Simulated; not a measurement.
# Transmission past a defect: (5,5) C nanotube, O in place of one C, part 2 of 3

What does the defect do to the conductance?

DFT PBE, plane waves, PAW; relaxation of a wire's period (the session's first sound run).

So far, conductance of the lead as this run defines it (G₀): step 3 (the wire at its relaxed period) 2.00.

### 4. Relaxing the junction

This step: DFT PBE, plane waves, PAW; relaxation of a junction in a wire, ends held.

System of this step: (5,5) C nanotube, O in place of one C. The cell holds 180 atoms: 179 C and 1 O. Cell: a = 13.580 Å, b = 13.543 Å, c = 22.192 Å, α = 90.0°, β = 90.0°, γ = 90.0°. Regions: held atoms, 120 atoms (120 C); free atoms, 60 atoms (59 C and 1 O). Vacuum lies along a and b. The structure's axis is c.

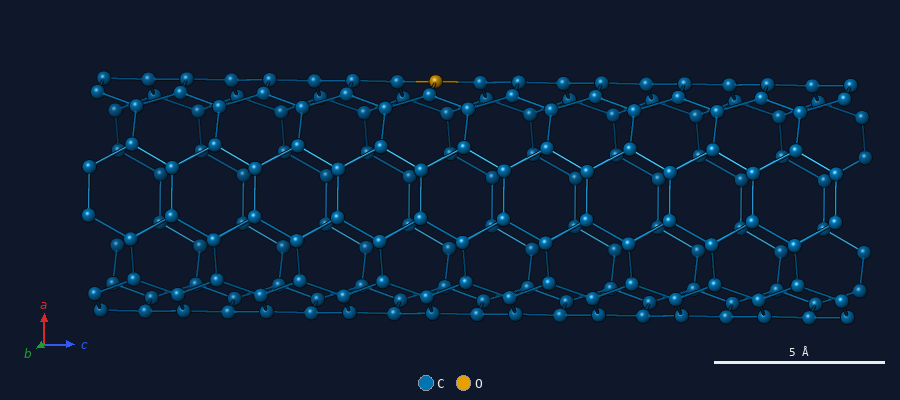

The cell of this step (carbon blue, oxygen orange). Some periodic images of atoms are drawn too.

60 atoms at the defect are free to relax, while 120 stay where the perfect wire has them, so that the ends still repeat as a lead.

The input, input.yaml:

```yaml
crystal:
  lattice:
    - [13.58, 0.0, 0.0]
    - [0.0, 13.543, 0.0]
    - [0.0, 0.0, 22.191600525]
  atoms:
    - { symbol: C, position: [0.731233563, 0.603272238, 0.0] }
    - { symbol: C, position: [0.75304852, 0.500075402, 0.0] }
    - { symbol: C, position: [0.24695148, 0.499924598, 0.055555556] }
    - { symbol: C, position: [0.268766437, 0.396727762, 0.055555556] }
    - { symbol: C, position: [0.330722799, 0.688588109, 0.055555556] }
    - { symbol: C, position: [0.421793399, 0.741394448, 0.055555556] }
    - { symbol: C, position: [0.421772649, 0.258507556, 0.055555556] }
    - { symbol: C, position: [0.526405849, 0.247529145, 0.055555556] }
    - { symbol: C, position: [0.626614264, 0.71989074, 0.055555556] }
    - { symbol: C, position: [0.704773123, 0.649279871, 0.055555556] }
    - { symbol: C, position: [0.704702633, 0.350892778, 0.055555556] }
    - { symbol: C, position: [0.747494885, 0.447258868, 0.055555556] }
    - { symbol: C, position: [0.252505115, 0.552741132, 0.0] }
    - { symbol: C, position: [0.295297367, 0.649107222, 0.0] }
    - { symbol: C, position: [0.295226877, 0.350720129, 0.0] }
    - { symbol: C, position: [0.373385736, 0.28010926, 0.0] }
    - { symbol: C, position: [0.473594151, 0.752470855, 0.0] }
    - { symbol: C, position: [0.578227351, 0.741492444, 0.0] }
    - { symbol: C, position: [0.578206601, 0.258605552, 0.0] }
    - { symbol: C, position: [0.669277201, 0.311411891, 0.0] }
    - { symbol: C, position: [0.731233563, 0.603272238, 0.111111111] }
    - { symbol: C, position: [0.75304852, 0.500075402, 0.111111111] }
    - { symbol: C, position: [0.24695148, 0.499924598, 0.166666667] }
    - { symbol: C, position: [0.268766437, 0.396727762, 0.166666667] }
    - { symbol: C, position: [0.330722799, 0.688588109, 0.166666667] }
    - { symbol: C, position: [0.421793399, 0.741394448, 0.166666667] }
    - { symbol: C, position: [0.421772649, 0.258507556, 0.166666667] }
    - { symbol: C, position: [0.526405849, 0.247529145, 0.166666667] }
    - { symbol: C, position: [0.626614264, 0.71989074, 0.166666667] }
    - { symbol: C, position: [0.704773123, 0.649279871, 0.166666667] }
[... 144 atom lines left out ...]
    - { symbol: C, position: [0.295226877, 0.350720129, 0.888888889] }
    - { symbol: C, position: [0.373385736, 0.28010926, 0.888888889] }
    - { symbol: C, position: [0.473594151, 0.752470855, 0.888888889] }
    - { symbol: C, position: [0.578227351, 0.741492444, 0.888888889] }
    - { symbol: C, position: [0.578206601, 0.258605552, 0.888888889] }
    - { symbol: C, position: [0.669277201, 0.311411891, 0.888888889] }
magnetization:
  spin_polarized: true
kpoints:
  mp_grid: { grid: [1, 1, 2] }
scf:
  occupations: { method: fermi_dirac, width: 0.1 }
hamiltonian:
  xc: pbe
relax:
  constraints:
    - { sites: [0, 1, 2, 3, 4, 5, 6, 7, 8, 9, 10, 11, 12, 13, 14, 15, 16, 17, 18, 19, 20, 21, 22, 23, 24, 25, 26, 27, 28, 29, 30, 31, 32, 33, 34, 35, 36, 37, 38, 39, 40, 41, 42, 43, 44, 45, 46, 47, 48, 49, 50, 51, 52, 53, 54, 55, 56, 57, 58, 59, 120, 121, 122, 123, 124, 125, 126, 127, 128, 129, 130, 131, 132, 133, 134, 135, 136, 137, 138, 139, 140, 141, 142, 143, 144, 145, 146, 147, 148, 149, 150, 151, 152, 153, 154, 155, 156, 157, 158, 159, 160, 161, 162, 163, 164, 165, 166, 167, 168, 169, 170, 171, 172, 173, 174, 175, 176, 177, 178, 179] }
  f_tol: 0.04
  max_steps: 35
```

On the command line:

```sh
> dft run input.yaml --threads 16 --pin off --max-ram 61440MiB --backend cuda --events-out ev --progress --plain --runs-dir out
```

Numbers of over 12 decimals in the logs are rounded to 6 here.

Output:

```text
Warning: crystal.symmetry: narrowed to the stabiliser of the relax constraints — unitary ops 2 → 1; lowered at sites 42, 43, 44, 45, 46, 47, 48, 49, 50, 51, 102, 103, 104, 105, 106, 107, 108, 109, 110, 111 (the operations that carried what is held of a site onto what its image site leaves free; the constrained walk keeps no symmetry that its constraints do not admit)
[...]
Crystal: 180 atoms, lattice volume = 4081.345 Å³
Basis set: ecut = 420 eV, 79803 PW (Γ), exchange–correlation on 192×192×300 points (8 copies of the dense FFT grid, shifted against one another)
Bands: 542, of which v1, the nominal top of the filled ones, is band 361 counted from 1 (360 counted from 0)
Symmetry: 1 space group operations
k-points: 2
[...]
Starting moments: Σ|m| = 0.3 μB on 1 of 180 sites
[...]
SCF iter   1: F=—  HF=-45548.581698 eV  |F-HF|=—  |Δ(HF+E_count)|=         —  Δρ=4.02e-2 (↑4.02e-2 ↓4.01e-2)  dr2=2.59e2  dr2_m=5.40e-2  M=0.022 μB ∫|m|=0.091 μB  β_m=0.30  ethr=3.10e-3  ⟨swp⟩=6.0  Hψ=10381  notcnv=0  defer=475
[...]
spin=Collinear: LDOS preconditioning applied to the charge; magnetization (m = ρ↑ − ρ↓) channel mixes plain (no charge-response kernel on spin).
SCF iter   2: F=—  HF=-45479.428204 eV  |F-HF|=—  |Δ(HF+E_count)|=    6.92e1  Δρ=2.43e-2 (↑2.43e-2 ↓2.42e-2)  dr2=8.41e1  dr2_m=3.15e-2  M=0.040 μB ∫|m|=0.093 μB  β_m=0.30  ethr=3.10e-3  ⟨swp⟩=3.0  Hψ=4262  notcnv=0  defer=540
[...]
SCF iter   7: F=—  HF=-45449.990306 eV  |F-HF|=—  |Δ(HF+E_count)|=   6.44e-3  Δρ=2.68e-4 (↑2.68e-4 ↓2.29e-4)  dr2=1.04e-3  dr2_m=1.97e-3  M=0.010 μB ∫|m|=0.034 μB  β_m=0.30  ethr=8.96e-7  ⟨swp⟩=2.0  Hψ=3447  notcnv=0  defer=545
[...]
spin-set hold released at iteration 7 (site moments contracting): the magnetisation degrees of freedom join the quasi-Newton model from the next iteration; the mixer history was flushed
SCF iter   8: F=—  HF=-45449.991036 eV  |F-HF|=—  |Δ(HF+E_count)|=   7.30e-4  Δρ=2.04e-4 (↑2.04e-4 ↓1.74e-4)  dr2=5.99e-4  dr2_m=1.14e-3  M=0.008 μB ∫|m|=0.029 μB  β_m=0.65  ethr=1.44e-7  ⟨swp⟩=2.0  Hψ=3287  notcnv=0  defer=545
[...]
SCF iter  12: F=-45449.992121 eV  HF=-45449.992121 eV  |F-HF|=4.43e-7  |Δ(HF+E_count)|=   2.07e-6  Δρ=2.41e-6 (↑1.88e-6 ↓2.41e-6)  dr2=1.17e-7  dr2_m=1.38e-7  M=0.001 μB ∫|m|=0.006 μB  ethr=1.50e-10  ⟨swp⟩=2.0  Hψ=3632  notcnv=0
[...]
SCF 1 converged in 12 iterations: F = -45449.992121 eV  dr2 = 1.17e-7
[...]
relax step   1: F+E_penalty+E_count = -45449.99212112 eV  Δ(F+E_penalty+E_count) = +0.000e0 eV  max|allowed force component| = 3.288e0 eV/Å  Δτ_max = 0.0000 Å  (12 SCF iters, dr2 threshold 4.00e-5 eV, accepted)
[...]
SCF 2 converged in 6 iterations: F = -45450.383250 eV  dr2 = 3.08e-5
[...]
relax step   2: F+E_penalty+E_count = -45450.38325015 eV  Δ(F+E_penalty+E_count) = -3.911e-1 eV  max|allowed force component| = 1.690e0 eV/Å  Δτ_max = 0.0844 Å  (6 SCF iters, dr2 threshold 1.00e-4 eV, accepted)
[...]
SCF 3 converged in 8 iterations: F = -45450.581959 eV  dr2 = 8.76e-6
[...]
relax step   3: F+E_penalty+E_count = -45450.58195928 eV  Δ(F+E_penalty+E_count) = -1.987e-1 eV  max|allowed force component| = 3.959e-1 eV/Å  Δτ_max = 0.1882 Å  (8 SCF iters, dr2 threshold 1.00e-4 eV, accepted)
[...]
relax step   4: F+E_penalty+E_count = -45450.59716858 eV  Δ(F+E_penalty+E_count) = -1.521e-2 eV  max|allowed force component| = 8.578e-2 eV/Å  Δτ_max = 0.0478 Å  (7 SCF iters, dr2 threshold 9.80e-6 eV, accepted)
[...]
SCF 5 converged in 9 iterations: F = -45450.598151 eV  dr2 = 3.01e-9
relax step   5: F+E_penalty+E_count = -45450.59815121 eV  Δ(F+E_penalty+E_count) = -9.826e-4 eV  max|allowed force component| = 3.053e-2 eV/Å  Δτ_max = 0.0068 Å  (9 SCF iters, accepted)
SCF converged after 9 iterations
[...]
- { symbol: C, position: [0.294528, 0.350737, 0.555612] }
    - { symbol: C, position: [0.372747, 0.280258, 0.555622] }
    - { symbol: C, position: [0.472536, 0.752230, 0.555543] }
    - { symbol: C, position: [0.576891, 0.739359, 0.555578] }
    - { symbol: C, position: [0.577568, 0.260727, 0.555353] }
    - { symbol: C, position: [0.668085, 0.314151, 0.555507] }
    - { symbol: C, position: [0.731233563, 0.603272, 0.666667] }
    - { symbol: C, position: [0.75304852, 0.500075402, 0.666667] }
    - { symbol: C, position: [0.24695148, 0.499924598, 0.722222] }
    - { symbol: C, position: [0.268766437, 0.396728, 0.722222] }
    - { symbol: C, position: [0.330722799, 0.688588109, 0.722222] }
    - { symbol: C, position: [0.421793399, 0.741394, 0.722222] }
    - { symbol: C, position: [0.421772649, 0.258507556, 0.722222] }
    - { symbol: C, position: [0.526405849, 0.247529, 0.722222] }
    - { symbol: C, position: [0.626614264, 0.71989074, 0.722222] }
    - { symbol: C, position: [0.704773123, 0.649280, 0.722222] }
    - { symbol: C, position: [0.704702633, 0.350892778, 0.722222] }
    - { symbol: C, position: [0.747494885, 0.447258868, 0.722222] }
    - { symbol: C, position: [0.252505115, 0.552741132, 0.666667] }
    - { symbol: C, position: [0.295297367, 0.649107222, 0.666667] }
    - { symbol: C, position: [0.295226877, 0.350720129, 0.666667] }
    - { symbol: C, position: [0.373386, 0.28010926, 0.666667] }
    - { symbol: C, position: [0.473594151, 0.752470855, 0.666667] }
    - { symbol: C, position: [0.578227351, 0.741492444, 0.666667] }
    - { symbol: C, position: [0.578206601, 0.258605552, 0.666667] }
    - { symbol: C, position: [0.669277, 0.311412, 0.666667] }
    - { symbol: C, position: [0.731233563, 0.603272, 0.777778] }
    - { symbol: C, position: [0.75304852, 0.500075402, 0.777778] }
    - { symbol: C, position: [0.24695148, 0.499924598, 0.833333] }
    - { symbol: C, position: [0.268766437, 0.396728, 0.833333] }
    - { symbol: C, position: [0.330722799, 0.688588109, 0.833333] }
    - { symbol: C, position: [0.421793399, 0.741394, 0.833333] }
    - { symbol: C, position: [0.421772649, 0.258507556, 0.833333] }
    - { symbol: C, position: [0.526405849, 0.247529, 0.833333] }
    - { symbol: C, position: [0.626614264, 0.71989074, 0.833333] }
    - { symbol: C, position: [0.704773123, 0.649280, 0.833333] }
    - { symbol: C, position: [0.704702633, 0.350892778, 0.833333] }
    - { symbol: C, position: [0.747494885, 0.447258868, 0.833333] }
    - { symbol: C, position: [0.252505115, 0.552741132, 0.777778] }
    - { symbol: C, position: [0.295297367, 0.649107222, 0.777778] }
[...]
- { symbol: C, position: [0.626614264, 0.71989074, 0.944444] }
    - { symbol: C, position: [0.704773123, 0.649280, 0.944444] }
    - { symbol: C, position: [0.704702633, 0.350892778, 0.944444] }
    - { symbol: C, position: [0.747494885, 0.447258868, 0.944444] }
    - { symbol: C, position: [0.252505115, 0.552741132, 0.888889] }
    - { symbol: C, position: [0.295297367, 0.649107222, 0.888889] }
    - { symbol: C, position: [0.295226877, 0.350720129, 0.888889] }
    - { symbol: C, position: [0.373386, 0.28010926, 0.888889] }
    - { symbol: C, position: [0.473594151, 0.752470855, 0.888889] }
    - { symbol: C, position: [0.578227351, 0.741492444, 0.888889] }
    - { symbol: C, position: [0.578206601, 0.258605552, 0.888889] }
    - { symbol: C, position: [0.669277, 0.311412, 0.888889] }
```

The job ended after 13 s (1 × NVIDIA GB200 with 16 threads of Arm Neoverse V2, shared host; peak memory 2.1 GiB).

The steps of the relaxation:

```csv
step,energy less that of the first step (eV),largest force component (eV/Å)
1,0.0000,3.2878
2,-0.3911,1.6902
3,-0.5898,0.3959
4,-0.6050,0.0858
5,-0.6060,0.0305
```

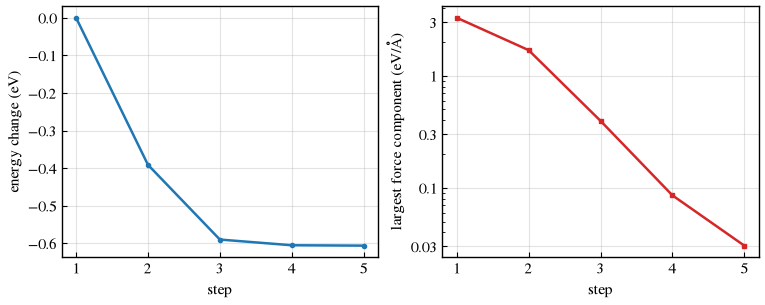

Energy and largest force along the relaxation.

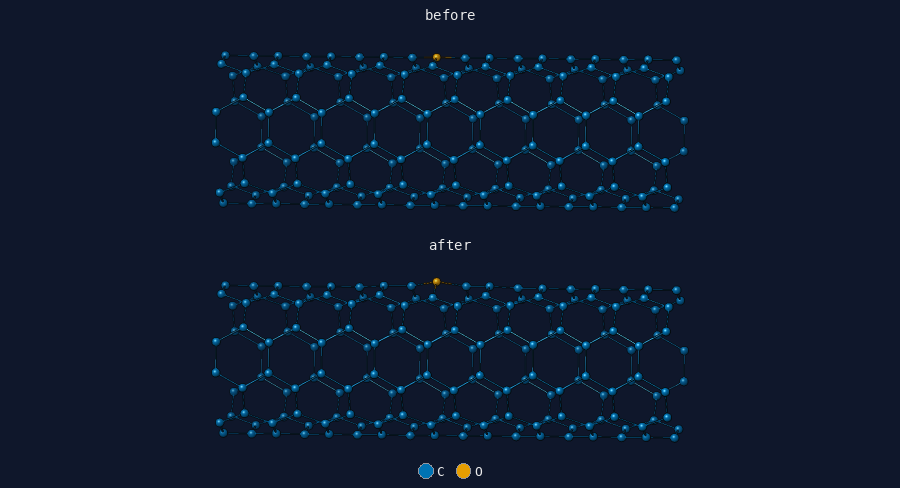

Before and after, at one scale.

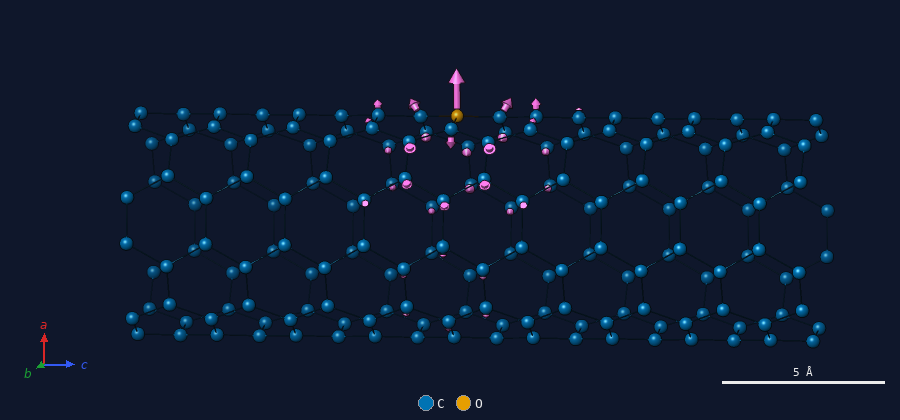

Displacements in the relaxation, exaggerated; the longest in the cell stands for 0.26 Å.

The atoms that moved most (Å):

```csv
atom,dx,dy,dz,length
O82,0.261,0.008,-0.003,0.261
C92,0.084,-0.036,0.046,0.103
C72,0.075,-0.034,-0.050,0.096
C90,-0.049,-0.071,0.000,0.086
C81,-0.083,0.003,-0.002,0.083
C70,-0.048,-0.066,-0.002,0.081
C102,0.075,0.002,-0.002,0.075
C89,-0.043,-0.058,-0.003,0.072
```

This step gave:

* energy at zero smearing: -45450.5000 eV

The largest force component on a free atom ends at 0.031 eV/Å, under the limit of 0.04. O ends nearest to C at 1.51 Å, C at 1.51 Å and C at 1.53 Å.

(Part 2 of 3 ends here.)

[Logs are printed without paths, hosts, clocks, repeated set-up lines and the standing remarks that a program may print on its own settings, such as how far it seeks lower states.]

[Hosts, paths, dates, database ids (printed as entryN), source tags and the programs' standing remarks are cut or masked in the printed files.]
